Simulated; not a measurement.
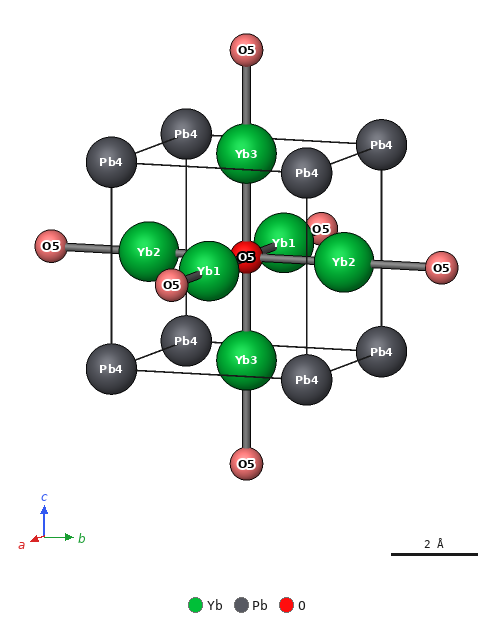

The structure as given in the input (ball-and-stick view of the cell of the calculation, seen slightly off an axis; neighbours outside the cell are drawn fainter; atoms are numbered from 1 in the order of the input). An atom can appear more than once, as a periodic image.

## Yb3PbO: geometry relaxation (part 1 of 2)

- system: Yb3PbO (5 atoms in the cell)
- method: DFT, PBE, plane waves, PAW, no spin polarisation

The structure was built on a prototype by a generator; it need not be a known phase. Figures and captions count atoms from 1; the log counts them from 0 in places.

**Input file**
```yaml
crystal:
  lattice:
    - [4.87481132, 0.0, 0.0]
    - [0.0, 4.87481132, 0.0]
    - [0.0, 0.0, 4.87481132]
  atoms:
    - { symbol: Yb, position: [0.0, 0.5, 0.5] }
    - { symbol: Yb, position: [0.5, 0.0, 0.5] }
    - { symbol: Yb, position: [0.5, 0.5, 0.0] }
    - { symbol: Pb, position: [0.0, 0.0, 0.0] }
    - { symbol: O, position: [0.5, 0.5, 0.5] }
kpoints:
  mp_grid: { grid: [6, 6, 6] }
hamiltonian:
  xc: pbe
scf:
  occupations: { method: gaussian, width: 0.05 }
  eigensolver: { kind: davidson }
output:
  forces: true
  eigenvalues: true
  stress: true
relax:
  adjacent_minimum: "off"
  f_tol: 0.005
  max_steps: 80
  cell: { stress_tol: 0.05 }
accuracy: medium
```

Hardware: 8 threads of Arm Neoverse V1, 24 GiB of memory available, shared host.

Command:
```bash
dft run input.yaml --threads 8 --pin off --max-ram 14336MiB --backend cpu --events-out ev --progress --plain --runs-dir out
```

**Output**
```
Engine: dft, aarch64-unknown-linux-gnu
Pseudopotentials: kind: paw
Pseudopotential: Yb, paw, valence charge 24, recommended cutoff 420 eV (normal), Yb.paw
Pseudopotential: Pb, paw, valence charge 14, recommended cutoff 420 eV (normal), Pb.paw
Pseudopotential: O, paw, valence charge 6, recommended cutoff 420 eV (normal), O.paw
Functional definition: PBE
  parameter kappa = 0.804
  parameter beta = 0.06672455060314922
  exchange = pbe_x(kappa = kappa, mu = beta*pi^2/3)
  correlation = pbe_c(beta = beta)
Crystal: 5 atoms, lattice volume = 115.844 Å³
Basis set: ecut = 420 eV, 2301 PW (Γ), exchange–correlation on 72×72×72 points (8 copies of the dense FFT grid, shifted against one another)
Bands: 56, of which v1, the nominal top of the filled ones, is band 46 counted from 1 (45 counted from 0)
Symmetry: 48 space group operations
Space group: Pm-3m (ITA 221), of the structure as read, at distance tolerance 4.9e-5 Å
k-points: 20 of 216
Non-local potential: Yb, projectors of the file, l = 0: 3, l = 1: 2, l = 2: 2, l = 3: 3
Non-local potential: Pb, projectors of the file, l = 0: 2, l = 1: 2, l = 2: 2, l = 3: 2
Non-local potential: O, projectors of the file, l = 0: 2, l = 1: 2, l = 2: 1
PAW form: soft (Blöchl's): semilocal exchange-correlation on the pseudo side does not see the compensation charge
PAW one-centre angular grid: Yb, 590 points (default); XC on 64 Gauss nodes
PAW one-centre angular grid: Pb, 590 points (default); XC on 64 Gauss nodes
PAW one-centre angular grid: O, 110 points (default); XC on 64 Gauss nodes
Initial density: superposition of atomic densities (neutral atoms: chi_scale 0, normalization atom), corrected by the library's trained network
Initial wavefunctions: pseudopotential atomic-orbital guess
Functional: x = pbe(κ = 0.804, μ = 0.2195149727645171), c = pbe(β = 0.06672455060314922)
SCF iter   1: F=—  HF=-53863.710285 eV  |F-HF|=—  |Δ(HF+E_count)|=         —  Δρ=8.45e-3  dr2=6.50e-2  ethr=1.77e-3  ⟨swp⟩=8.8  Hψ=4962  notcnv=0
preconditioner: auto → Resta (q_TF=auto, 2.625 Å⁻¹)  ε∞=9.5  [insulator: Δε(μ)=0.133 eV  Ē_g=10.975 eV  σ=0.050 eV  W_gap=0.58  n_scr=32 (ndim 8)  ℏωp=32.0 eV  f_vac=0.000  D(μ)=1.25/eV (n_scr^D=6)  ε∞_Penn≈9.5]
SCF iter   2: F=—  HF=-53863.697699 eV  |F-HF|=—  |Δ(HF+E_count)|=   1.26e-2  Δρ=2.68e-3  dr2=7.82e-3  ethr=7.07e-5  ⟨swp⟩=5.8  Hψ=3055  notcnv=0  defer=7
SCF iter   3: F=—  HF=-53863.694135 eV  |F-HF|=—  |Δ(HF+E_count)|=   3.56e-3  Δρ=1.08e-3  dr2=1.72e-3  ethr=8.50e-6  ⟨swp⟩=3.1  Hψ=2136  notcnv=0  defer=7
iter 4 solved again at ethr=4.71e-8 eV; its pass at ethr=1.87e-6 eV (dr2=4.33e-5 eV) is discarded
SCF iter   4: F=—  HF=-53863.693704 eV  |F-HF|=—  |Δ(HF+E_count)|=   4.31e-4  Δρ=1.78e-4  dr2=4.03e-5  ethr=4.71e-8  ⟨swp⟩=4.5  Hψ=5580  notcnv=0
SCF iter   5: F=—  HF=-53863.693718 eV  |F-HF|=—  |Δ(HF+E_count)|=   1.41e-5  Δρ=1.29e-4  dr2=2.01e-5  ethr=4.38e-8  ⟨swp⟩=4.5  Hψ=3115  notcnv=0
SCF iter   6: F=—  HF=-53863.693568 eV  |F-HF|=—  |Δ(HF+E_count)|=   1.50e-4  Δρ=5.93e-5  dr2=4.55e-6  ethr=2.18e-8  ⟨swp⟩=4.0  Hψ=2521  notcnv=0
SCF iter   7: F=—  HF=-53863.693567 eV  |F-HF|=—  |Δ(HF+E_count)|=   1.35e-6  Δρ=1.42e-5  dr2=4.10e-7  ethr=4.94e-9  ⟨swp⟩=4.0  Hψ=2578  notcnv=0
SCF iter   8: F=-53863.693567 eV  HF=-53863.693567 eV  |F-HF|=3.31e-8  |Δ(HF+E_count)|=   4.57e-8  Δρ=3.28e-6  dr2=3.90e-8  ethr=4.46e-10  ⟨swp⟩=4.8  Hψ=2765  notcnv=0
SCF 1 converged in 8 iterations: F = -53863.693567 eV  dr2 = 3.90e-8
  Residual-converged pass: ⟨swp⟩=4.0  Hψ=3278  notcnv=0  max |occ|·‖R‖ = 6.4e-6 eV (tolerance 6.7e-6 eV)  dr2=4.21e-8  dr2_onsite=1.67e-8  max |Δocc| = 2.0e-9
  greatest PAW one-centre occupation: 0.996 electrons in one spin orbital (limit 2), on the Yb atom at site 0 (counted from 0), in its partial waves of l = 0
relax step   1: F+E_penalty+E_count = -53863.69356686 eV  Δ(F+E_penalty+E_count) = +0.000e0 eV  max|allowed force component| = 3.433e-28 eV/Å  Δτ_max = 0.0000 Å  P = -1.201 GPa  Ω = 115.844 Å³  (8 SCF iters, dr2 threshold 1.00e-7 eV, accepted)
Crystal: 5 atoms, lattice volume = 112.365 Å³
Basis set: ecut = 420 eV, 2205 PW (Γ), exchange–correlation on 72×72×72 points (8 copies of the dense FFT grid, shifted against one another)
Initial density: handed on by an earlier stage of this run
Initial wavefunctions: those handed on with the density
iter 1 solved again at ethr=9.58e-6 eV; its pass at ethr=1.00e-1 eV (dr2=8.81e-3 eV) is discarded
SCF iter   1: F=—  HF=-53863.711542 eV  |F-HF|=—  |Δ(HF+E_count)|=         —  Δρ=7.77e-3  dr2=5.32e-2  ethr=9.58e-6  ⟨swp⟩=5.5  Hψ=7132  notcnv=0
eigensolver tolerance schedule calibrated: the retry pair's looser diagonalisation under-reported the residual by θ = 0.83 (0.21/decade); ethr = c·dr2/N_el runs at the constant in force after the calibration composes with the one it found (an armed cap, an earlier calibration), c = 2.3e-2
preconditioner: auto → Resta (q_TF=auto, 2.639 Å⁻¹)  ε∞=9.8  [insulator: Δε(μ)=0.086 eV  Ē_g=10.967 eV  σ=0.050 eV  W_gap=0.66  n_scr=32 (ndim 8)  ℏωp=32.5 eV  f_vac=0.000  D(μ)=2.40/eV (n_scr^D=18)  ε∞_Penn≈9.8]
SCF iter   2: F=—  HF=-53863.705884 eV  |F-HF|=—  |Δ(HF+E_count)|=   5.66e-3  Δρ=3.20e-3  dr2=9.94e-3  ethr=9.58e-6  ⟨swp⟩=3.2  Hψ=2504  notcnv=0
SCF iter   3: F=—  HF=-53863.704852 eV  |F-HF|=—  |Δ(HF+E_count)|=   1.03e-3  Δρ=9.84e-4  dr2=1.23e-3  ethr=2.51e-6  ⟨swp⟩=3.1  Hψ=2134  notcnv=0
SCF iter   4: F=—  HF=-53863.704762 eV  |F-HF|=—  |Δ(HF+E_count)|=   9.08e-5  Δρ=3.45e-4  dr2=7.77e-5  ethr=3.11e-7  ⟨swp⟩=5.2  Hψ=3471  notcnv=0
SCF iter   5: F=—  HF=-53863.704695 eV  |F-HF|=—  |Δ(HF+E_count)|=   6.69e-5  Δρ=9.39e-5  dr2=1.01e-5  ethr=1.96e-8  ⟨swp⟩=5.0  Hψ=2705  notcnv=0
SCF iter   6: F=—  HF=-53863.704693 eV  |F-HF|=—  |Δ(HF+E_count)|=   1.67e-6  Δρ=8.36e-5  dr2=7.82e-6  ethr=2.54e-9  ⟨swp⟩=5.0  Hψ=3351  notcnv=0
SCF iter   7: F=—  HF=-53863.704692 eV  |F-HF|=—  |Δ(HF+E_count)|=   8.74e-7  Δρ=2.12e-5  dr2=5.22e-7  ethr=1.97e-9  ⟨swp⟩=4.8  Hψ=2265  notcnv=0
iter 8 solved again at ethr=1.57e-12 eV; its pass at ethr=1.32e-10 eV (dr2=6.24e-9 eV) is discarded
SCF iter   8: F=-53863.704692 eV  HF=-53863.704692 eV  |F-HF|=8.32e-9  |Δ(HF+E_count)|=   8.06e-8  Δρ=1.99e-6  dr2=6.39e-9  ethr=1.57e-12  ⟨swp⟩=4.2  Hψ=6143  notcnv=0
SCF 2 converged in 8 iterations: F = -53863.704692 eV  dr2 = 6.39e-9
  Residual-converged pass: ⟨swp⟩=3.0  Hψ=1670  notcnv=0  max |occ|·‖R‖ = 1.4e-5 eV (tolerance 1.5e-5 eV)  dr2=6.50e-9  dr2_onsite=5.14e-9  max |Δocc| = 5.8e-13
  greatest PAW one-centre occupation: 0.996 electrons in one spin orbital (limit 2), on the Yb atom at site 2 (counted from 0), in its partial waves of l = 0
relax step   2: F+E_penalty+E_count = -53863.70469217 eV  Δ(F+E_penalty+E_count) = -1.113e-2 eV  max|allowed force component| = 4.291e-29 eV/Å  Δτ_max = 0.0000 Å  P = +0.538 GPa  Ω = 112.365 Å³  energy of the carried Pulay correction = +3.403e-3 eV  (8 SCF iters, dr2 threshold 5.00e-7 eV, accepted)
Crystal: 5 atoms, lattice volume = 113.419 Å³
iter 1 solved again at ethr=9.40e-7 eV; its pass at ethr=1.00e-1 eV (dr2=8.65e-4 eV) is discarded
SCF iter   1: F=—  HF=-53863.706099 eV  |F-HF|=—  |Δ(HF+E_count)|=         —  Δρ=2.28e-3  dr2=4.65e-3  ethr=9.40e-7  ⟨swp⟩=5.5  Hψ=7141  notcnv=0
eigensolver tolerance schedule calibrated: the retry pair's looser diagonalisation under-reported the residual by θ = 0.81 (0.16/decade); ethr = c·dr2/N_el runs at the constant in force after the calibration composes with the one it found (an armed cap, an earlier calibration), c = 3.8e-2
preconditioner: auto → Resta (q_TF=auto, 2.635 Å⁻¹)  ε∞=9.6  [insulator: Δε(μ)=0.117 eV  Ē_g=10.998 eV  σ=0.050 eV  W_gap=0.60  n_scr=32 (ndim 8)  ℏωp=32.3 eV  f_vac=0.000  D(μ)=1.38/eV (n_scr^D=6)  ε∞_Penn≈9.6]
SCF iter   2: F=—  HF=-53863.705524 eV  |F-HF|=—  |Δ(HF+E_count)|=   5.75e-4  Δρ=8.25e-4  dr2=6.84e-4  ethr=9.40e-7  ⟨swp⟩=3.7  Hψ=2483  notcnv=0
SCF iter   3: F=—  HF=-53863.705448 eV  |F-HF|=—  |Δ(HF+E_count)|=   7.67e-5  Δρ=2.55e-4  dr2=8.58e-5  ethr=2.83e-7  ⟨swp⟩=3.0  Hψ=2110  notcnv=0
SCF iter   4: F=—  HF=-53863.705338 eV  |F-HF|=—  |Δ(HF+E_count)|=   1.09e-4  Δρ=7.96e-5  dr2=4.33e-6  ethr=3.56e-8  ⟨swp⟩=5.1  Hψ=3344  notcnv=0
SCF iter   5: F=—  HF=-53863.705340 eV  |F-HF|=—  |Δ(HF+E_count)|=   1.71e-6  Δρ=3.19e-5  dr2=9.30e-7  ethr=1.80e-9  ⟨swp⟩=5.0  Hψ=2594  notcnv=0
SCF iter   6: F=—  HF=-53863.705340 eV  |F-HF|=—  |Δ(HF+E_count)|=   5.42e-8  Δρ=1.35e-5  dr2=2.67e-7  ethr=3.85e-10  ⟨swp⟩=4.6  Hψ=3211  notcnv=0
SCF iter   7: F=-53863.705340 eV  HF=-53863.705340 eV  |F-HF|=2.99e-8  |Δ(HF+E_count)|=   6.00e-8  Δρ=5.48e-6  dr2=4.02e-8  ethr=1.11e-10  ⟨swp⟩=4.8  Hψ=2652  notcnv=0
SCF 3 converged in 7 iterations: F = -53863.705340 eV  dr2 = 4.02e-8
  Residual-converged pass: ⟨swp⟩=2.9  Hψ=2313  notcnv=0  max |occ|·‖R‖ = 1.5e-5 eV (tolerance 1.5e-5 eV)  dr2=3.76e-8  dr2_onsite=6.67e-8  max |Δocc| = 3.9e-11
relax step   3: F+E_penalty+E_count = -53863.70533982 eV  Δ(F+E_penalty+E_count) = -6.477e-4 eV  max|allowed force component| = 1.062e-29 eV/Å  Δτ_max = 0.0000 Å  P = -0.020 GPa  Ω = 113.419 Å³  energy of the carried Pulay correction = +2.362e-3 eV  (7 SCF iters, dr2 threshold 5.00e-7 eV, accepted)
Initial wavefunctions: pseudopotential atomic-orbital guess (no wavefunctions were taken with the density)
iter 1 solved again at ethr=1.99e-5 eV; its pass at ethr=1.00e-1 eV (dr2=1.83e-2 eV) is discarded
SCF iter   1: F=—  HF=-53863.703410 eV  |F-HF|=—  |Δ(HF+E_count)|=         —  Δρ=7.39e-5  dr2=1.09e-6  ethr=1.99e-5  ⟨swp⟩=10.6  Hψ=8608  notcnv=0
eigensolver tolerance schedule: the retry pair's looser diagonalisation over-reported the residual by 16686.03 of it (diagonalisation noise at an unbounded share of the residual, at the tolerance the schedule requests for it); recorded, not acted on — ethr = c·dr2/N_el stays at c = 1.0e-1
preconditioner: auto → Resta (q_TF=auto, 2.635 Å⁻¹)  ε∞=9.7  [insulator: Δε(μ)=0.108 eV  Ē_g=10.985 eV  σ=0.050 eV  W_gap=0.61  n_scr=32 (ndim 8)  ℏωp=32.3 eV  f_vac=0.000  D(μ)=1.50/eV (n_scr^D=6)  ε∞_Penn≈9.7]
SCF iter   2: F=—  HF=-53863.703343 eV  |F-HF|=—  |Δ(HF+E_count)|=   6.68e-5  Δρ=3.93e-5  dr2=4.28e-7  ethr=1.19e-9  ⟨swp⟩=8.3  Hψ=5405  notcnv=0
SCF iter   3: F=—  HF=-53863.703343 eV  |F-HF|=—  |Δ(HF+E_count)|=   3.29e-7  Δρ=1.35e-5  dr2=9.24e-8  ethr=4.65e-10  ⟨swp⟩=3.4  Hψ=2161  notcnv=0
iter 4 solved again at ethr=7.49e-12 eV; its pass at ethr=1.00e-10 eV (dr2=6.89e-9 eV) is discarded
SCF iter   4: F=—  HF=-53863.703343 eV  |F-HF|=—  |Δ(HF+E_count)|=   4.11e-8  Δρ=2.84e-6  dr2=6.68e-9  ethr=7.49e-12  ⟨swp⟩=3.0  Hψ=5049  notcnv=0
SCF iter   5: F=—  HF=-53863.703343 eV  |F-HF|=—  |Δ(HF+E_count)|=  9.17e-10  Δρ=1.30e-6  dr2=1.90e-9  ethr=7.26e-12  ⟨swp⟩=3.0  Hψ=2116  notcnv=0
SCF iter   6: F=—  HF=-53863.703343 eV  |F-HF|=—  |Δ(HF+E_count)|=  1.02e-10  Δρ=3.89e-7  dr2=2.41e-10  ethr=2.06e-12  ⟨swp⟩=4.7  Hψ=2846  notcnv=0
SCF iter   7: F=-53863.703343 eV  HF=-53863.703343 eV  |F-HF|=4.37e-11  |Δ(HF+E_count)|=  2.91e-11  Δρ=9.60e-8  dr2=2.33e-11  ethr=1.00e-12  ⟨swp⟩=2.0  Hψ=2041  notcnv=0
SCF 4 converged in 7 iterations: F = -53863.703343 eV  dr2 = 2.33e-11
  Residual-converged pass: ⟨swp⟩=4.0  Hψ=3708  notcnv=0  max |occ|·‖R‖ = 9.2e-8 eV (tolerance 1.5e-7 eV)  dr2=1.91e-11  dr2_onsite=2.85e-11  max |Δocc| = 1.5e-13
relax step   4: F+E_penalty+E_count = -53863.70334327 eV  Δ(F+E_penalty+E_count) = +1.997e-3 eV  max|allowed force component| = 3.403e-29 eV/Å  Δτ_max = 0.0000 Å  P = -0.049 GPa  Ω = 113.419 Å³  stress off target by 4.89e-2 GPa  SCF on the basis re-selected at this cell (its energy is not comparable with the rows above)  (7 SCF iters)
```

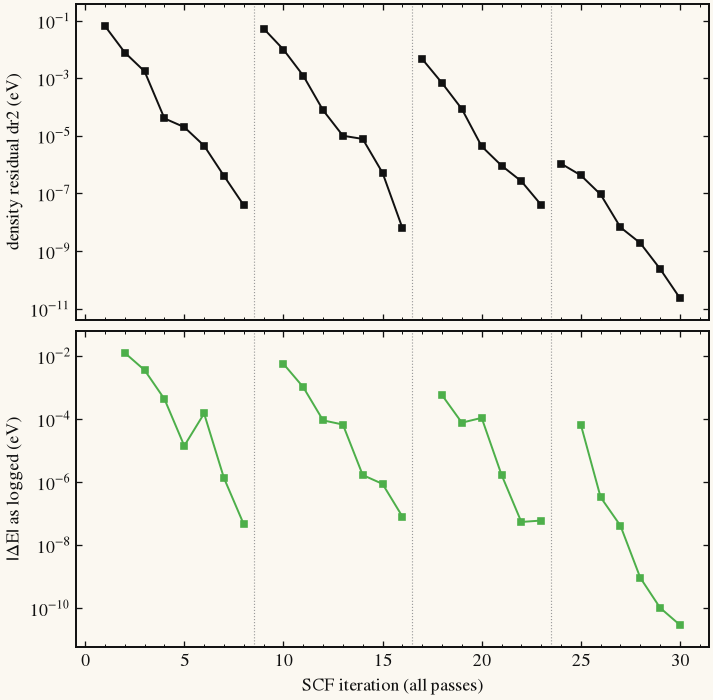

Convergence of the self-consistent field: density residual dr2 and size of the energy change against the SCF iteration. The dotted lines part the SCF passes of the relaxation: geometry steps, rejected trials and re-solves on a re-selected basis. The passes take 8, 8, 7 and 7 iterations.

Cost: the run behind this (5 atoms in its input) took 8.5 s of wall time on 8 threads of Arm Neoverse V1. The machine was shared with other jobs. The program was a development build.
